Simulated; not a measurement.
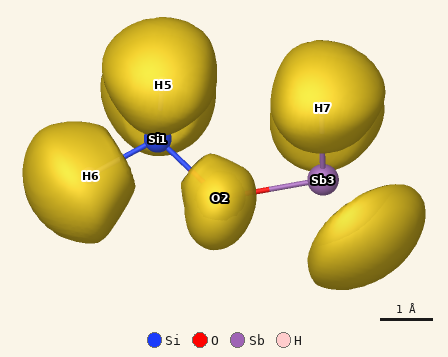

The picture shows: H$_{5}$OSbSi (SMILES [SiH3][O][SbH2]). Isosurface of the electron localisation function at 0.75 (yellow), seen from one side. Only the valence region is drawn (cores and ρ < 0.01 e/Å³ removed).

Core potentials replace the inner electrons of Sb.

Method: RKS PBE-D4/def2-SVP.

Input file:

```
crystal:
  periodic: [false, false, false]
  atoms:
    - { symbol: Si, position_ang: [-0.83114, 1.01115, -0.39192] }
    - { symbol: O, position_ang: [0.47343, 0.27405, 0.20872] }
    - { symbol: Sb, position_ang: [1.41887, -1.41213, -0.16584] }
    - { symbol: H, position_ang: [-1.99814, 0.12644, -0.34471] }
    - { symbol: H, position_ang: [-0.59038, 1.38868, -1.78842] }
    - { symbol: H, position_ang: [-0.94326, 2.15611, 0.50185] }
    - { symbol: H, position_ang: [2.59787, -0.50833, -0.98811] }
    - { symbol: H, position_ang: [0.6075, -1.59679, -1.65578] }
basis:
  gaussian: { orbitals: def2-SVP }
hamiltonian:
  xc: pbe
  dispersion: d4
relax:
  f_tol: 0.015
  max_steps: 40
output:
  orbitals: {}
```

Launched as:

```sh
dft run input.yaml --threads 1 --pin off --max-ram 2048MiB --backend cpu --events-out ev --progress --plain --runs-dir out
```

The fields are those of the relaxed geometry.

### Identify the bonds, lone pairs and shells in this picture.

The surface consists of five regions around hydrogen nuclei, one region on O in which the atom's valence shell and bonds are merged and one lobe on Sb, pointing away from the bonds (lone pairs).

Values along some short contacts:
Si–O (1.68 Å): the ELF peaks at about 0.85 between the atoms (a polar covalent bond). Sb–O (2.02 Å): the ELF peaks at about 0.80 in the valence shell of O, 0.6 Å from its nucleus, and drops to about 0.15 between the two atoms.

Time and hardware: the PBE-D4/def2-SVP relaxation behind this (8 atoms in its input) took 65 s of wall time on one thread of Intel Xeon at 2.7 GHz, with a peak memory of 0.14 GiB. The host was shared, and the program was a development build.
